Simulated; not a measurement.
**CH4F2O2Si: density, localisation and related maps**

```xyz
10

Si   -0.0375   -0.0776    0.1209
O    -0.0614    0.1820    1.7890
C    -1.1282   -0.2832    2.6859
H    -1.5043   -1.2709    2.3747
H    -0.6770   -0.3453    3.6854
H    -1.9538    0.4478    2.6971
F     1.5567   -0.3222   -0.3598
F    -0.5320    1.2749   -0.7620
O    -1.0338   -1.4067   -0.2239
H    -1.2305   -1.7527   -1.1172
```

Theory: RKS PBE/6-31G.

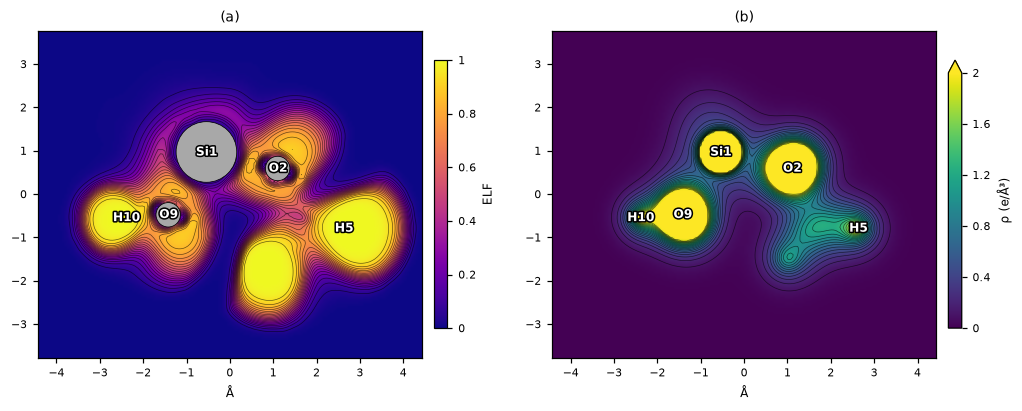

Figure 1. (a) electron localisation function; (b) total electron density on the plane of atoms Si1, O9 and H10. Grey discs cover the atomic cores in the ELF map.

Question: What does the map show?

Answer: The section cuts through Si, O and H sites. Si–O (1.69 Å): ρ is about 0.89 e/Å³ halfway; the ELF peaks at about 0.85 between the atoms; a shared but strongly polarised pair. O–H (0.98 Å): ρ at the midpoint is about 3.3 e/Å³; the ELF climbs to about 1 towards the hydrogen, as it does in any bond to H (an ordinary covalent bond to hydrogen). The ELF also peaks beside O9 and O2, away from the bonds: lone-pair regions.

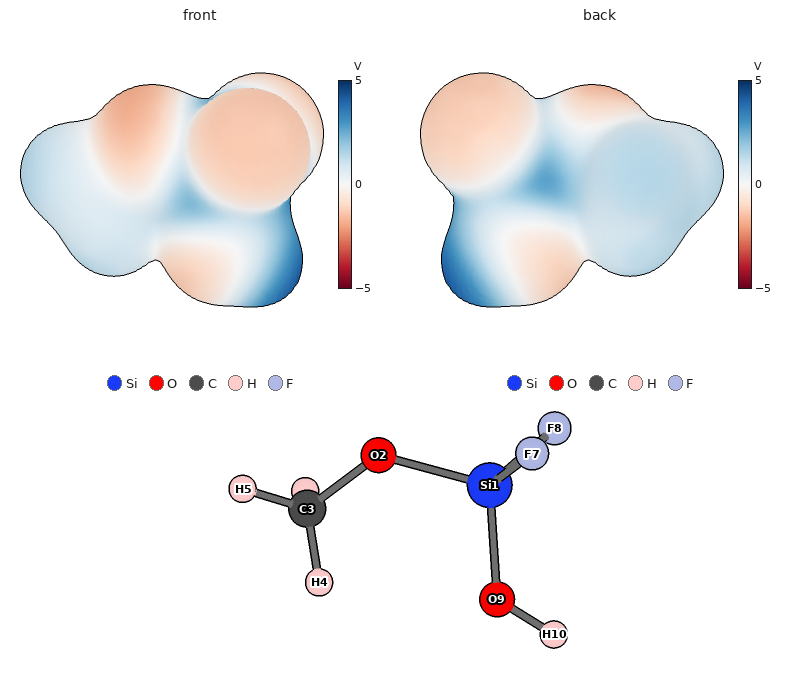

Figure 2. The electrostatic potential painted on the density surface at 0.004 e/bohr³, seen from the front and from behind; red is negative and blue positive. The bare structure is drawn below in the same view.

Question: Which sites attract a positive test charge, and which a negative one?

Answer: A positive charge is drawn to the negative regions and a negative charge to the positive ones. The most negative region (about −1.8 V) lies over O2, the most positive (about +4.1 V) over H10. O2 is a likely acceptor of a hydrogen bond.

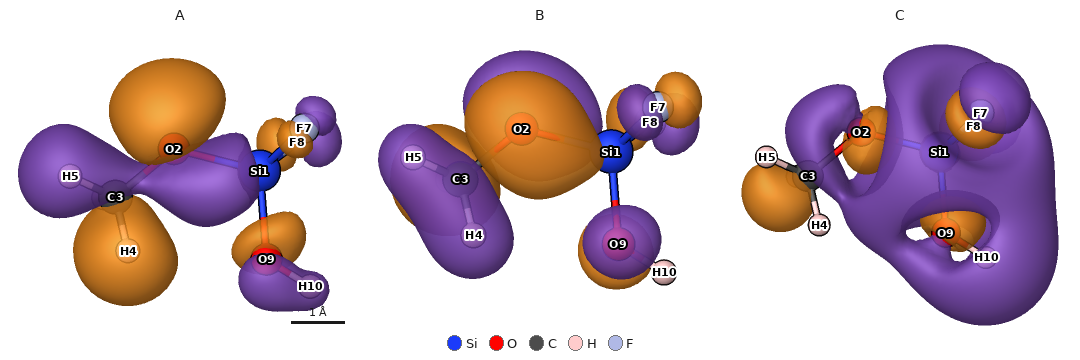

Figure 3. Three frontier orbitals at ±0.06 Å⁻³ᐟ² (orange and purple are the two phases), in no order.

Question: Which picture is the HOMO−1, the HOMO and the LUMO?

Answer: A is the HOMO−1 (−7.79 eV). By Hirshfeld shares it lies mainly on O2 (about 60 %), C3 (about 15 %), Si1 (about 5 %) and H4 (about 5 %). B is the HOMO (−7.13 eV). It lies mainly on O2 (about 65 %), C3 (about 10 %) and H6 (about 5 %). C is the LUMO (−1.58 eV). By Hirshfeld shares it lies mainly on Si1 (about 35 %), O9 (about 15 %), O2 (about 10 %), F8 (about 10 %), F7 (about 10 %) and H10 (about 10 %).

Question: What is the HOMO–LUMO gap?

Answer: 5.55 eV between the orbital energies.

The PBE/6-31G relaxation behind this (10 atoms in its input) took 82 s (wall time) on one thread of Arm Neoverse V2, with a peak memory of 0.16 GiB. Command: `dft run input.yaml --threads 1 --pin off --max-ram 2048MiB --backend cpu --events-out ev --progress --plain --runs-dir out`. The host was shared, so the time is rough. The program was a development build.
